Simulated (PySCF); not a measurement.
# TMS (C₄H₁₂Si): NMR shifts at several levels of theory, part 2 of 2

PySCF 2.14.0. Atoms count from 0. Earlier steps stand in the parts before.

**8. NMR shieldings: wB97X/MINI**

The job: settings as JSON, then the geometry in Å.

```
{"job": {"kind": "nmr", "xc": "wB97X", "basis": "MINI", "pop": false}, "charge": 0, "multiplicity": 1}
C     -0.406572    -1.213421    -1.419378
Si    -0.001168    -0.000673    -0.001754
C      0.008130     1.785545    -0.675355
C     -1.319794    -0.154927     1.370252
C      1.716091    -0.415535     0.721562
H     -1.379676    -1.003559    -1.853159
H     -0.418731    -2.241638    -1.070248
H      0.327027    -1.147965    -2.217335
H      0.242457     2.501867     0.106393
H     -0.958122     2.057909    -1.089187
H      0.746490     1.907664    -1.462097
H     -2.312057     0.075313     0.994143
H     -1.350945    -1.160472     1.779082
H     -1.116988     0.525824     2.191677
H      1.746276    -1.426357     1.117085
H      2.493128    -0.336762    -0.032799
H      1.977455     0.259220     1.531210
```

Method: GIAO wB97X/MINI NMR shielding, non-relativistic, gas phase.

The log of the run:

```text
coarse grid: 13408 points
cycle   1  E = -446.1913624910  dE =  3.101e-01  |g| = 1.788e-01  |ddm| = 5.410e+00
cycle   2  E = -446.2025514159  dE = -1.119e-02  |g| = 7.202e-02  |ddm| = 4.952e-01
cycle   3  E = -446.2044192393  dE = -1.868e-03  |g| = 1.076e-02  |ddm| = 1.343e-01
cycle   4  E = -446.2045016010  dE = -8.236e-05  |g| = 7.152e-04  |ddm| = 4.471e-02
cycle   5  E = -446.2045018969  dE = -2.959e-07  |g| = 7.403e-05  |ddm| = 2.270e-03
final grid: 121224 points
cycle   6  E = -446.2206318790  dE = -1.961e-05  |g| = 2.860e-03  |ddm| = 1.865e-02
cycle   7  E = -446.2206342877  dE = -2.409e-06  |g| = 1.350e-03  |ddm| = 7.369e-03
cycle   8  E = -446.2206348846  dE = -5.969e-07  |g| = 8.482e-05  |ddm| = 2.312e-03
cycle   9  E = -446.2206348891  dE = -4.505e-09  |g| = 6.594e-06  |ddm| = 2.884e-04
cycle  10  E = -446.2206348891  dE = -1.194e-11  |g| = 2.400e-06  |ddm| = 1.633e-05
converged SCF energy = -446.2206348891

GIAO shielding tensors (ppm)
atom      isotropic    diamagn.    paramagn.     s11        s22        s33       span
  0 C      228.704     240.412     -11.708    221.273    232.390    232.449     11.176
  1 Si     624.882     868.703    -243.821    624.665    624.884    625.098      0.433
  2 C      228.677     240.416     -11.739    221.271    232.337    232.423     11.152
  3 C      228.681     240.396     -11.715    221.288    232.366    232.388     11.100
  4 C      228.679     240.402     -11.724    221.285    232.339    232.412     11.126
  5 H       30.861      27.096       3.765     24.643     28.007     39.934     15.291
  6 H       30.857      27.090       3.767     24.638     27.998     39.936     15.298
  7 H       30.862      27.098       3.764     24.645     28.012     39.930     15.285
  8 H       30.862      27.101       3.761     24.642     28.012     39.932     15.290
  9 H       30.861      27.105       3.755     24.649     28.001     39.932     15.283
 10 H       30.863      27.104       3.759     24.647     28.008     39.934     15.287
 11 H       30.863      27.102       3.760     24.645     28.001     39.942     15.297
 12 H       30.859      27.096       3.763     24.644     27.997     39.935     15.291
 13 H       30.860      27.097       3.763     24.644     28.013     39.922     15.278
 14 H       30.860      27.102       3.759     24.649     27.997     39.934     15.285
 15 H       30.862      27.101       3.761     24.644     28.004     39.939     15.294
 16 H       30.863      27.102       3.762     24.645     28.015     39.930     15.285
```

Wall time 3.3 s (1 thread of Intel Xeon at 2.30GHz, shared host); peak memory 0.39 GiB.

This run: δ C0 0.0, Si1 0.0, H5 0.00 ppm (means over like atoms).

**9. NMR shieldings: X3LYP/MINI**

The job, as its differences from that of step 8:

```diff
@@ -1,2 +1,2 @@
-{"job": {"kind": "nmr", "xc": "wB97X", "basis": "MINI", "pop": false}, "charge": 0, "multiplicity": 1}
+{"job": {"kind": "nmr", "xc": "X3LYP", "basis": "MINI", "pop": false}, "charge": 0, "multiplicity": 1}
 C     -0.406572    -1.213421    -1.419378
```

Method: GIAO X3LYP/MINI NMR shielding, non-relativistic, gas phase.

The log of the run:

```text
coarse grid: 13408 points
cycle   1  E = -446.0711220178  dE =  1.082e-01  |g| = 3.718e-01  |ddm| = 5.395e+00
cycle   2  E = -446.0835836248  dE = -1.246e-02  |g| = 3.223e-01  |ddm| = 1.282e+00
cycle   3  E = -446.1197432596  dE = -3.616e-02  |g| = 2.857e-03  |ddm| = 5.828e-01
cycle   4  E = -446.1197468549  dE = -3.595e-06  |g| = 8.935e-04  |ddm| = 9.373e-03
final grid: 121224 points
cycle   5  E = -446.1361289569  dE = -1.876e-06  |g| = 1.441e-03  |ddm| = 7.097e-03
cycle   6  E = -446.1361291283  dE = -1.714e-07  |g| = 1.271e-03  |ddm| = 4.933e-03
cycle   7  E = -446.1361296868  dE = -5.585e-07  |g| = 2.184e-05  |ddm| = 2.285e-03
cycle   8  E = -446.1361296869  dE = -1.153e-10  |g| = 1.418e-05  |ddm| = 6.934e-05
converged SCF energy = -446.1361296869

GIAO shielding tensors (ppm)
atom      isotropic    diamagn.    paramagn.     s11        s22        s33       span
  0 C      222.297     240.364     -18.067    216.789    225.023    225.078      8.289
  1 Si     615.911     868.201    -252.290    615.692    615.904    616.136      0.444
  2 C      222.276     240.367     -18.091    216.793    224.974    225.060      8.266
  3 C      222.279     240.347     -18.068    216.810    225.006    225.020      8.210
  4 C      222.278     240.353     -18.075    216.806    224.974    225.053      8.247
  5 H       30.741      27.021       3.720     24.745     27.996     39.482     14.737
  6 H       30.738      27.015       3.723     24.741     27.987     39.485     14.744
  7 H       30.743      27.022       3.720     24.747     28.001     39.479     14.732
  8 H       30.742      27.025       3.717     24.745     28.001     39.481     14.736
  9 H       30.741      27.029       3.712     24.752     27.991     39.481     14.729
 10 H       30.743      27.028       3.715     24.749     27.998     39.483     14.734
 11 H       30.743      27.027       3.716     24.748     27.991     39.491     14.743
 12 H       30.739      27.020       3.719     24.747     27.987     39.485     14.738
 13 H       30.740      27.021       3.719     24.746     28.002     39.472     14.725
 14 H       30.741      27.026       3.715     24.752     27.987     39.483     14.731
 15 H       30.742      27.025       3.718     24.747     27.993     39.487     14.741
 16 H       30.744      27.025       3.718     24.747     28.004     39.479     14.732
```

Wall time 2.9 s (1 thread of Intel Xeon at 2.30GHz, shared host); peak memory 0.39 GiB.

In short: δ C0 0.0, Si1 0.0, H5 0.00 ppm (means over like atoms).

**10. NMR shieldings: PW91/MINI**

The job, as its differences from that of step 9:

```diff
@@ -1,2 +1,2 @@
-{"job": {"kind": "nmr", "xc": "X3LYP", "basis": "MINI", "pop": false}, "charge": 0, "multiplicity": 1}
+{"job": {"kind": "nmr", "xc": "PW91", "basis": "MINI", "pop": false}, "charge": 0, "multiplicity": 1}
 C     -0.406572    -1.213421    -1.419378
```

Level: GIAO PW91/MINI NMR shielding, non-relativistic, gas phase.

The log of the run:

```text
coarse grid: 13408 points
cycle   1  E = -446.0444680854  dE =  8.979e-03  |g| = 4.997e-01  |ddm| = 5.442e+00
cycle   2  E = -446.0087564342  dE =  3.571e-02  |g| = 5.936e-01  |ddm| = 1.992e+00
cycle   3  E = -446.1318331384  dE = -1.231e-01  |g| = 5.015e-03  |ddm| = 1.082e+00
cycle   4  E = -446.1318420793  dE = -8.941e-06  |g| = 2.593e-03  |ddm| = 1.986e-02
final grid: 121224 points
cycle   5  E = -446.1492923417  dE = -5.611e-06  |g| = 5.363e-03  |ddm| = 2.113e-02
cycle   6  E = -446.1492882454  dE =  4.096e-06  |g| = 6.367e-03  |ddm| = 2.084e-02
cycle   7  E = -446.1493021794  dE = -1.393e-05  |g| = 6.628e-05  |ddm| = 1.140e-02
cycle   8  E = -446.1493021804  dE = -9.994e-10  |g| = 4.402e-05  |ddm| = 2.028e-04
cycle   9  E = -446.1493021811  dE = -6.615e-10  |g| = 1.340e-06  |ddm| = 8.347e-05
converged SCF energy = -446.1493021811

GIAO shielding tensors (ppm)
atom      isotropic    diamagn.    paramagn.     s11        s22        s33       span
  0 C      218.835     240.137     -21.302    214.053    221.198    221.253      7.201
  1 Si     599.180     869.119    -269.939    598.945    599.171    599.423      0.478
  2 C      218.813     240.140     -21.327    214.055    221.151    221.233      7.179
  3 C      218.817     240.120     -21.303    214.073    221.180    221.198      7.125
  4 C      218.815     240.126     -21.310    214.070    221.149    221.227      7.157
  5 H       30.600      26.898       3.702     24.645     27.893     39.262     14.616
  6 H       30.597      26.893       3.704     24.642     27.885     39.265     14.623
  7 H       30.602      26.900       3.702     24.648     27.898     39.259     14.611
  8 H       30.601      26.902       3.699     24.645     27.898     39.261     14.616
  9 H       30.600      26.907       3.693     24.652     27.887     39.261     14.609
 10 H       30.602      26.905       3.697     24.649     27.894     39.263     14.613
 11 H       30.602      26.904       3.698     24.648     27.887     39.270     14.623
 12 H       30.598      26.897       3.701     24.647     27.883     39.264     14.617
 13 H       30.599      26.898       3.701     24.647     27.898     39.252     14.605
 14 H       30.599      26.903       3.697     24.652     27.883     39.263     14.611
 15 H       30.601      26.902       3.699     24.647     27.889     39.267     14.620
 16 H       30.602      26.903       3.700     24.647     27.900     39.259     14.612
```

It took 3.8 s on 1 thread of Intel Xeon at 2.30GHz, shared host; peak memory 0.39 GiB.

Key values: δ C0 0.0, Si1 0.0, H5 0.00 ppm (means over like atoms).

**11. Side by side: NMR shifts**

Isotropic shieldings (ppm), means over like atoms, with basis size and wall time:

| run | C0 | H5 | Si1 | functions | time |
| --- | --- | --- | --- | --- | --- |
| wB97X-D/MINI | 226.4 | 30.76 | 621.0 | 41 | 4 s |
| LC-wPBE/MINI | 231.2 | 30.86 | 625.4 | 41 | 4.7 s |
| HSE06/MINI | 226.1 | 30.71 | 615.6 | 41 | 5.2 s |
| revPBE/MINI | 218.9 | 30.70 | 601.2 | 41 | 4.1 s |
| OLYP/MINI | 218.4 | 30.70 | 605.7 | 41 | 4.2 s |
| HCTH407/MINI | 217.8 | 30.67 | 607.7 | 41 | 4.2 s |
| wB97X/MINI | 228.7 | 30.86 | 624.9 | 41 | 3.3 s |
| X3LYP/MINI | 222.3 | 30.74 | 615.9 | 41 | 2.9 s |
| PW91/MINI | 218.8 | 30.60 | 599.2 | 41 | 3.8 s |

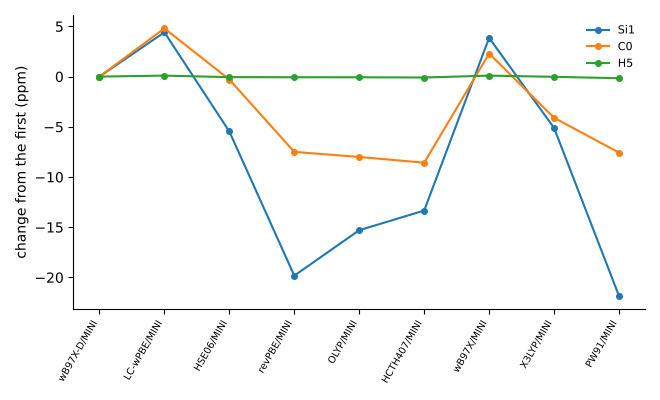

How the tabulated atoms move from run to run.

**12. Outcome**

What follows sums up all 2 parts.

| quantity | value |
| --- | --- |
| shieldings of C, H, Si (wB97X-D/MINI, a mean where the table joins atoms) | C0 226.4, H5 30.8, Si1 621.0 ppm |
| range of the shielding of Si1 | 599.2 to 625.4 ppm |
| property runs in this session | 9, of which 0 failed and 9 gave unsound results |

Single values in the summary come from the first run of each kind that ended normally (wB97X-D/MINI), which need not be the best level. A minimal basis gives no usable values, so read them as a test of settings alone. In ppm, Si1 moves most: its shielding spreads over 26.3 ppm, from 599.2 (PW91/MINI) to 625.4 (LC-wPBE/MINI). A minimal basis is unusable for shieldings, so that end is no result.
